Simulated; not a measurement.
# An Al vacancy in zincblende AlAs, 63 atoms, charge −3, part 2 of 2

PAW. The steps go on from the part before.

**4. Nudged elastic band for the jump**

in.yaml

```yaml
crystal:
  lattice:
    - [11.348197, 0.000000, 0.000000]
    - [0.000000, 11.348197, 0.000000]
    - [0.000000, 0.000000, 11.348197]
  atoms:
    - { symbol: Al, position: [0.999992, 0.999635, 0.999888] }
    - { symbol: Al, position: [0.999683, 0.999053, 0.500387] }
    - { symbol: Al, position: [0.999812, 0.500028, 0.999413] }
    - { symbol: Al, position: [0.999802, 0.499406, 0.499769] }
    - { symbol: Al, position: [0.500978, 0.999156, 0.999340] }
    - { symbol: Al, position: [0.499894, 0.999464, 0.499746] }
    - { symbol: Al, position: [0.499897, 0.499430, 0.999719] }
    - { symbol: Al, position: [0.252085, 0.251522, 0.001304] }
    - { symbol: Al, position: [0.257459, 0.256943, 0.509257] }
    - { symbol: Al, position: [0.250945, 0.748650, 0.999381] }
    - { symbol: Al, position: [0.255356, 0.744117, 0.492121] }
    - { symbol: Al, position: [0.749108, 0.250486, 0.999398] }
    - { symbol: Al, position: [0.744678, 0.254964, 0.492375] }
    - { symbol: Al, position: [0.748453, 0.748038, 0.999044] }
    - { symbol: Al, position: [0.741297, 0.740916, 0.506571] }
    - { symbol: Al, position: [0.251778, 0.001380, 0.251568] }
    - { symbol: Al, position: [0.250998, 0.999051, 0.749107] }
    - { symbol: Al, position: [0.257464, 0.508995, 0.257492] }
    - { symbol: Al, position: [0.255307, 0.492205, 0.744213] }
    - { symbol: Al, position: [0.749090, 0.999206, 0.250880] }
    - { symbol: Al, position: [0.748343, 0.998897, 0.748160] }
    - { symbol: Al, position: [0.744305, 0.492349, 0.255033] }
    - { symbol: Al, position: [0.741478, 0.506479, 0.741561] }
    - { symbol: Al, position: [0.001563, 0.251691, 0.251772] }
    - { symbol: Al, position: [0.999454, 0.250379, 0.748854] }
    - { symbol: Al, position: [0.999371, 0.748577, 0.250612] }
    - { symbol: Al, position: [0.999397, 0.747983, 0.748096] }
    - { symbol: Al, position: [0.509138, 0.256976, 0.257280] }
    - { symbol: Al, position: [0.492580, 0.255127, 0.744151] }
    - { symbol: Al, position: [0.492298, 0.744314, 0.255162] }
    - { symbol: Al, position: [0.506553, 0.740899, 0.741033] }
    - { symbol: As, position: [0.125463, 0.125402, 0.125269] }
    - { symbol: As, position: [0.125546, 0.124985, 0.624314] }
    - { symbol: As, position: [0.125625, 0.623950, 0.125411] }
    - { symbol: As, position: [0.127192, 0.624300, 0.624243] }
    - { symbol: As, position: [0.624413, 0.125144, 0.125461] }
    - { symbol: As, position: [0.624674, 0.126802, 0.624354] }
    - { symbol: As, position: [0.624439, 0.624443, 0.126827] }
    - { symbol: As, position: [0.607439, 0.606780, 0.607228] }
    - { symbol: As, position: [0.376252, 0.376037, 0.128828] }
    - { symbol: As, position: [0.389038, 0.388710, 0.614400] }
    - { symbol: As, position: [0.375370, 0.875210, 0.124949] }
    - { symbol: As, position: [0.374974, 0.872366, 0.624315] }
    - { symbol: As, position: [0.875338, 0.375200, 0.125081] }
    - { symbol: As, position: [0.872695, 0.374761, 0.624618] }
    - { symbol: As, position: [0.874329, 0.874099, 0.124450] }
    - { symbol: As, position: [0.872966, 0.872515, 0.622805] }
    - { symbol: As, position: [0.376307, 0.128367, 0.376132] }
    - { symbol: As, position: [0.375724, 0.124870, 0.875202] }
    - { symbol: As, position: [0.389271, 0.614333, 0.388985] }
    - { symbol: As, position: [0.375000, 0.624131, 0.872590] }
    - { symbol: As, position: [0.875576, 0.124874, 0.375337] }
    - { symbol: As, position: [0.874391, 0.124176, 0.874201] }
    - { symbol: As, position: [0.872713, 0.624132, 0.374902] }
    - { symbol: As, position: [0.873258, 0.622718, 0.872946] }
    - { symbol: As, position: [0.128883, 0.375894, 0.376221] }
    - { symbol: As, position: [0.125294, 0.374922, 0.875091] }
    - { symbol: As, position: [0.125198, 0.874958, 0.375008] }
    - { symbol: As, position: [0.124595, 0.873983, 0.874295] }
    - { symbol: As, position: [0.614793, 0.388436, 0.388675] }
    - { symbol: As, position: [0.624630, 0.374610, 0.872692] }
    - { symbol: As, position: [0.624562, 0.872358, 0.374932] }
    - { symbol: As, position: [0.623047, 0.872394, 0.872589] }
  symmetry: { detect: false }
kpoints:
  mp_grid: { grid: [1, 1, 1], shift: [0.25, 0.25, 0.25] }
hamiltonian:
  xc: pbesol
total_charge: -3
scf:
  occupations: { method: fermi_dirac, width: 0.01 }
neb:
  images: 5
  f_tol: 0.06
  max_iterations: 90
  relax_end_points: true
  final_atoms:
    - { symbol: Al, position: [0.999992, 0.999635, 0.999888] }
    - { symbol: Al, position: [0.999683, 0.999053, 0.500387] }
    - { symbol: Al, position: [0.999812, 0.500028, 0.999413] }
    - { symbol: Al, position: [0.999802, 0.499406, 0.499769] }
    - { symbol: Al, position: [0.500978, 0.999156, 0.999340] }
    - { symbol: Al, position: [0.499894, 0.999464, 0.499746] }
    - { symbol: Al, position: [0.499897, 0.499430, 0.999719] }
    - { symbol: Al, position: [0.252085, 0.251522, 0.001304] }
    - { symbol: Al, position: [0.257459, 0.256943, 0.509257] }
    - { symbol: Al, position: [0.250945, 0.748650, 0.999381] }
    - { symbol: Al, position: [0.255356, 0.744117, 0.492121] }
    - { symbol: Al, position: [0.749108, 0.250486, 0.999398] }
    - { symbol: Al, position: [0.744678, 0.254964, 0.492375] }
    - { symbol: Al, position: [0.748453, 0.748038, 0.999044] }
    - { symbol: Al, position: [0.741297, 0.740916, 0.506571] }
    - { symbol: Al, position: [0.251778, 0.001380, 0.251568] }
    - { symbol: Al, position: [0.250998, 0.999051, 0.749107] }
    - { symbol: Al, position: [0.257464, 0.508995, 0.257492] }
    - { symbol: Al, position: [0.255307, 0.492205, 0.744213] }
    - { symbol: Al, position: [0.749090, 0.999206, 0.250880] }
    - { symbol: Al, position: [0.748343, 0.998897, 0.748160] }
    - { symbol: Al, position: [0.744305, 0.492349, 0.255033] }
    - { symbol: Al, position: [0.741478, 0.506479, 0.741561] }
    - { symbol: Al, position: [0.001563, 0.251691, 0.251772] }
    - { symbol: Al, position: [0.999454, 0.250379, 0.748854] }
    - { symbol: Al, position: [0.999371, 0.748577, 0.250612] }
    - { symbol: Al, position: [0.999397, 0.747983, 0.748096] }
    - { symbol: Al, position: [0.509138, 0.256976, 0.257280] }
    - { symbol: Al, position: [0.492580, 0.255127, 0.744151] }
    - { symbol: Al, position: [0.492298, 0.744314, 0.255162] }
    - { symbol: Al, position: [0.500000, 0.500000, 0.500000] }
    - { symbol: As, position: [0.125463, 0.125402, 0.125269] }
    - { symbol: As, position: [0.125546, 0.124985, 0.624314] }
    - { symbol: As, position: [0.125625, 0.623950, 0.125411] }
    - { symbol: As, position: [0.127192, 0.624300, 0.624243] }
    - { symbol: As, position: [0.624413, 0.125144, 0.125461] }
    - { symbol: As, position: [0.624674, 0.126802, 0.624354] }
    - { symbol: As, position: [0.624439, 0.624443, 0.126827] }
    - { symbol: As, position: [0.607439, 0.606780, 0.607228] }
    - { symbol: As, position: [0.376252, 0.376037, 0.128828] }
    - { symbol: As, position: [0.389038, 0.388710, 0.614400] }
    - { symbol: As, position: [0.375370, 0.875210, 0.124949] }
    - { symbol: As, position: [0.374974, 0.872366, 0.624315] }
    - { symbol: As, position: [0.875338, 0.375200, 0.125081] }
    - { symbol: As, position: [0.872695, 0.374761, 0.624618] }
    - { symbol: As, position: [0.874329, 0.874099, 0.124450] }
    - { symbol: As, position: [0.872966, 0.872515, 0.622805] }
    - { symbol: As, position: [0.376307, 0.128367, 0.376132] }
    - { symbol: As, position: [0.375724, 0.124870, 0.875202] }
    - { symbol: As, position: [0.389271, 0.614333, 0.388985] }
    - { symbol: As, position: [0.375000, 0.624131, 0.872590] }
    - { symbol: As, position: [0.875576, 0.124874, 0.375337] }
    - { symbol: As, position: [0.874391, 0.124176, 0.874201] }
    - { symbol: As, position: [0.872713, 0.624132, 0.374902] }
    - { symbol: As, position: [0.873258, 0.622718, 0.872946] }
    - { symbol: As, position: [0.128883, 0.375894, 0.376221] }
    - { symbol: As, position: [0.125294, 0.374922, 0.875091] }
    - { symbol: As, position: [0.125198, 0.874958, 0.375008] }
    - { symbol: As, position: [0.124595, 0.873983, 0.874295] }
    - { symbol: As, position: [0.614793, 0.388436, 0.388675] }
    - { symbol: As, position: [0.624630, 0.374610, 0.872692] }
    - { symbol: As, position: [0.624562, 0.872358, 0.374932] }
    - { symbol: As, position: [0.623047, 0.872394, 0.872589] }
```

On the command line:

```
$ dft run in.yaml --threads 8 --pin off --max-ram 118750MiB --runs-dir r --events-out ev --progress --plain --backend cuda --devices 0, --max-vram 170GiB
```

From the report of the run (the log itself wasn't saved):

```csv
item,value
plane waves,28425
k points,1
bands,351
electrons,576
SCF iterations of the last step,6
free energy (eV),-170281.0420
E at zero smearing (eV),-170281.0420
Fermi energy (eV),7.029
largest force (eV/Å),0.037 on atom 39
```

Wall time 39 s (1 × NVIDIA GB200 with 8 threads of Arm Neoverse-V2, shared host); peak host memory 2.8 GiB.

The converged band, image by image:

```csv
image,path (Å),energy (eV),Al31: x,y,z (Å)
0,0.00,0.000,5.748,8.408,8.409
1,0.77,0.365,5.554,8.098,8.101
2,1.54,1.260,5.232,7.651,7.653
3,2.31,1.531,5.017,7.215,7.218
4,3.22,1.372,5.183,6.704,6.706
5,4.13,0.488,5.560,6.153,6.155
6,5.04,0.000,5.778,5.753,5.755
```

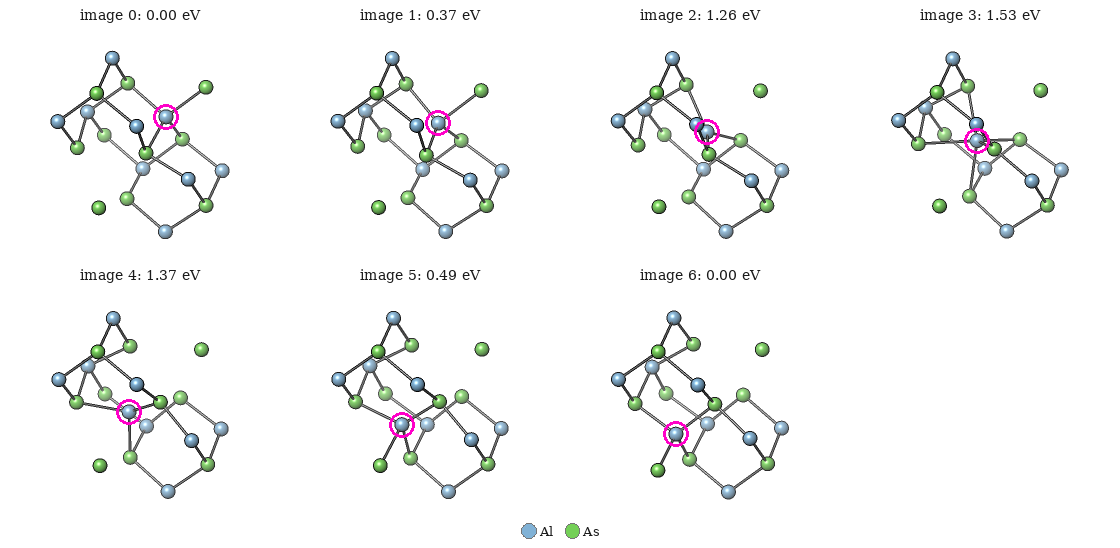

The atoms about the path in each image; Al31 is ringed.

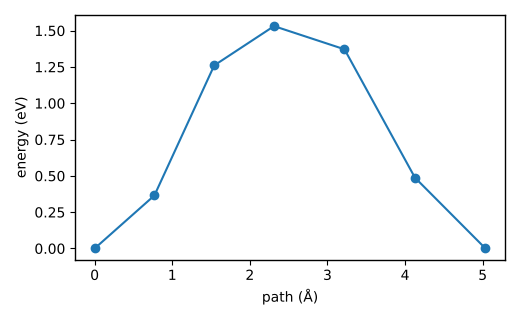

Energy along the path.

At the highest image the nearest atoms to Al31 are As39 at 2.35 Å, As51 at 2.64 Å, As43 at 2.64 Å, As41 at 2.82 Å, As50 at 2.82 Å.

The barrier read from these images is 1.53 eV, at the single k point (¼, ¼, ¼) in a cell of 63 atoms.

**5. Single point with HSE06**

in.yaml

```yaml
crystal:
  lattice:
    - [11.348197, 0.000000, 0.000000]
    - [0.000000, 11.348197, 0.000000]
    - [0.000000, 0.000000, 11.348197]
  atoms:
    - { symbol: Al, position: [0.999916, 0.998512, 0.998714] }
    - { symbol: Al, position: [0.000405, 0.006206, 0.502107] }
    - { symbol: Al, position: [0.000405, 0.501903, 0.006409] }
    - { symbol: Al, position: [0.999129, 0.499182, 0.499384] }
    - { symbol: Al, position: [0.512038, 0.992664, 0.992866] }
    - { symbol: Al, position: [0.498776, 0.994209, 0.500952] }
    - { symbol: Al, position: [0.498776, 0.500749, 0.994413] }
    - { symbol: Al, position: [0.253533, 0.249234, 0.001901] }
    - { symbol: Al, position: [0.261156, 0.259955, 0.504536] }
    - { symbol: Al, position: [0.259003, 0.748440, 0.991541] }
    - { symbol: Al, position: [0.239161, 0.758228, 0.488707] }
    - { symbol: Al, position: [0.753254, 0.247667, 0.000285] }
    - { symbol: Al, position: [0.739841, 0.256228, 0.493487] }
    - { symbol: Al, position: [0.738056, 0.754874, 0.990188] }
    - { symbol: Al, position: [0.755819, 0.749617, 0.497526] }
    - { symbol: Al, position: [0.253534, 0.001698, 0.249438] }
    - { symbol: Al, position: [0.259003, 0.991338, 0.748643] }
    - { symbol: Al, position: [0.261156, 0.504332, 0.260156] }
    - { symbol: Al, position: [0.239161, 0.488505, 0.758431] }
    - { symbol: Al, position: [0.753254, 0.000081, 0.247870] }
    - { symbol: Al, position: [0.738056, 0.989985, 0.755076] }
    - { symbol: Al, position: [0.739841, 0.493284, 0.256432] }
    - { symbol: Al, position: [0.755820, 0.497322, 0.749819] }
    - { symbol: Al, position: [0.001567, 0.250962, 0.251164] }
    - { symbol: Al, position: [0.001125, 0.241205, 0.747902] }
    - { symbol: Al, position: [0.001125, 0.747699, 0.241409] }
    - { symbol: Al, position: [0.998617, 0.748560, 0.748763] }
    - { symbol: Al, position: [0.513668, 0.256857, 0.257061] }
    - { symbol: Al, position: [0.496757, 0.255254, 0.747325] }
    - { symbol: Al, position: [0.496757, 0.747122, 0.255456] }
    - { symbol: Al, position: [0.442066, 0.635807, 0.636010] }
    - { symbol: As, position: [0.125636, 0.124445, 0.124649] }
    - { symbol: As, position: [0.136951, 0.124196, 0.624392] }
    - { symbol: As, position: [0.136950, 0.624189, 0.124399] }
    - { symbol: As, position: [0.125276, 0.624243, 0.624446] }
    - { symbol: As, position: [0.626168, 0.124223, 0.124426] }
    - { symbol: As, position: [0.622718, 0.124528, 0.624948] }
    - { symbol: As, position: [0.622719, 0.624745, 0.124731] }
    - { symbol: As, position: [0.648705, 0.625359, 0.625562] }
    - { symbol: As, position: [0.379505, 0.375448, 0.127938] }
    - { symbol: As, position: [0.380777, 0.394775, 0.627687] }
    - { symbol: As, position: [0.379021, 0.875436, 0.123466] }
    - { symbol: As, position: [0.377029, 0.858339, 0.621124] }
    - { symbol: As, position: [0.873568, 0.376040, 0.128872] }
    - { symbol: As, position: [0.877661, 0.367885, 0.623633] }
    - { symbol: As, position: [0.872315, 0.871294, 0.119063] }
    - { symbol: As, position: [0.876359, 0.878884, 0.625288] }
    - { symbol: As, position: [0.379505, 0.127735, 0.375653] }
    - { symbol: As, position: [0.379021, 0.123263, 0.875639] }
    - { symbol: As, position: [0.380776, 0.627483, 0.394975] }
    - { symbol: As, position: [0.377030, 0.620920, 0.858543] }
    - { symbol: As, position: [0.873569, 0.128669, 0.376243] }
    - { symbol: As, position: [0.872315, 0.118860, 0.871497] }
    - { symbol: As, position: [0.877660, 0.623430, 0.368089] }
    - { symbol: As, position: [0.876359, 0.625085, 0.879087] }
    - { symbol: As, position: [0.128865, 0.375789, 0.375993] }
    - { symbol: As, position: [0.115223, 0.366721, 0.882434] }
    - { symbol: As, position: [0.115224, 0.882231, 0.366924] }
    - { symbol: As, position: [0.126580, 0.873546, 0.873750] }
    - { symbol: As, position: [0.609132, 0.392821, 0.393025] }
    - { symbol: As, position: [0.628314, 0.373313, 0.875051] }
    - { symbol: As, position: [0.628314, 0.874848, 0.373516] }
    - { symbol: As, position: [0.604248, 0.855305, 0.855507] }
  symmetry: { detect: false }
kpoints:
  mp_grid: { grid: [1, 1, 1], shift: [0.25, 0.25, 0.25] }
hamiltonian:
  xc: hse06
total_charge: -3
scf:
  occupations: { method: fermi_dirac, width: 0.01 }
output:
  forces: true
  eigenvalues: true
  populations: true
  charged_corrections: { epsilon: 10.1 }
  eigenstates: { kpoints: [[0.25, 0.25, 0.25]], e_range: [-6.0, 6.0], localisation: true }
```

On the command line:

```
$ dft run in.yaml --threads 8 --pin off --max-ram 118750MiB --runs-dir r --events-out ev --progress --plain --backend cuda --devices 0, --max-vram 170GiB
```

From the report of the run (the log itself wasn't saved):

```csv
item,value
plane waves,28425
k points,1
bands,351
electrons,576
SCF iterations,24
outer exchange loops,2
free energy (eV),-172119.3494
E at zero smearing (eV),-172119.3494
Fermi energy (eV),7.105
largest force (eV/Å),0.268 on atom 63
monopole term (eV),1.604
```

Wall time 23 s (1 × NVIDIA GB200 with 8 threads of Arm Neoverse-V2, shared host); peak host memory 4.3 GiB.

Top filled level 6.404 eV, lowest empty level 7.806 eV: 1.40 eV apart at the single k point (¼, ¼, ¼).

Frontier states and how far they spread:

```csv
level (eV),spin,filling,atoms sharing it,main element,its share,largest atom
0.00,both,2.00,3.9,As,0.76,As39 (0.49)
1.40,both,0.00,23.5,Al,0.59,Al31 (0.16)
1.84,both,0.00,55.6,Al,0.62,–
1.86,both,0.00,56.9,Al,0.61,–
```

**6. Summary of results**

The summary covers parts 1 to 2.

| level | time | top filled to lowest empty (eV) |
| --- | --- | --- |
| PBEsol, relaxation | 5.1 s (GPU) | 1.46 |
| HSE06 | 21 s (GPU) | 2.16 |
| HSE06, at the band's top | 23 s (GPU) | 1.40 |

```
                   quantity                             value
                 relaxation  4 recorded steps, 1.23 eV gained
              largest shift                     0.34 Å (As39)
barrier forwards, backwards                     1.53, 1.53 eV
                       jump                      Al by 3.75 Å
            band iterations                                14
    top less start by HSE06                           1.76 eV
```

**Reading.** Relaxation gains 1.23 eV, with shifts up to 0.34 Å (As39). The PBEsol barrier is 1.53 eV forwards and 1.53 eV back, about 59 times kT at 300 K, without charge corrections. The cell's size and k points aren't converged for it. The top is a first-order saddle. On the same two geometries HSE06 gives 1.76 eV. At the same k points, PBEsol gives a spacing 0.70 eV smaller than the 2.16 eV of HSE06. In a defect cell this spacing can involve defect levels, so it need not be the gap. No spin–orbit coupling is included; with elements this heavy it would shift the edges.
